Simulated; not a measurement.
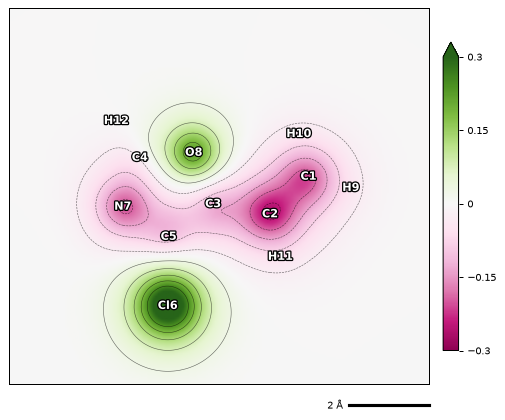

*C₅H₄ClNO (SMILES C=Cc1ocnc1Cl). The HOMO−1 on a plane 0.8 Å above the molecular plane (values in Å⁻³ᐟ²; the overall sign is arbitrary).*

Geometry: B3LYP/def2-SVP.

Theory: isolated molecule in a Gaussian basis; Kohn-Sham density functional theory, functional PBE0.

Input

```
crystal:
  periodic: [false, false, false]
  atoms:
    - {symbol: C, position_ang: [-2.543202, 0.835639, -0.958100]}
    - {symbol: C, position_ang: [-1.651774, -0.144250, -1.180369]}
    - {symbol: C, position_ang: [-0.625852, -0.570547, -0.258974]}
    - {symbol: C, position_ang: [0.547830, -0.601964, 1.560432]}
    - {symbol: C, position_ang: [0.355934, -1.535469, -0.311901]}
    - {symbol: Cl, position_ang: [0.677978, -2.615805, -1.610620]}
    - {symbol: "N", position_ang: [1.086685, -1.539310, 0.847344]}
    - {symbol: O, position_ang: [-0.486620, 0.027944, 0.967285]}
    - {symbol: H, position_ang: [-3.288652, 1.094856, -1.712618]}
    - {symbol: H, position_ang: [-2.551059, 1.400394, -0.022447]}
    - {symbol: H, position_ang: [-1.657936, -0.699875, -2.122632]}
    - {symbol: H, position_ang: [0.825353, -0.270182, 2.559622]}
basis:
  gaussian:
    orbitals: def2-SVPD
hamiltonian:
  xc: pbe0
output: {forces: true, orbitals: {seedname: orbitals}}
```

Command:

```sh
dft run input.yaml --threads 2 --pin off --max-ram 5220MiB --events-out events.jsonl --progress --plain --runs-dir runs
```

Question: What is the character of this orbital?

Answer: It lies mainly on Cl6 (about 30 %), C2 (about 15 %), O8 (about 15 %), C1 (about 15 %), N7 (about 10 %) and C3 (about 5 %); it changes sign across the molecular plane (π type); π-bonding across C1–C2. Its energy is −8.93 eV.

The run behind this (12 atoms in its input) needed 20 s of wall time on 2 threads of Intel Xeon at 2.5 GHz (Skylake/Cascade Lake). The host was shared, and the program was a development build.
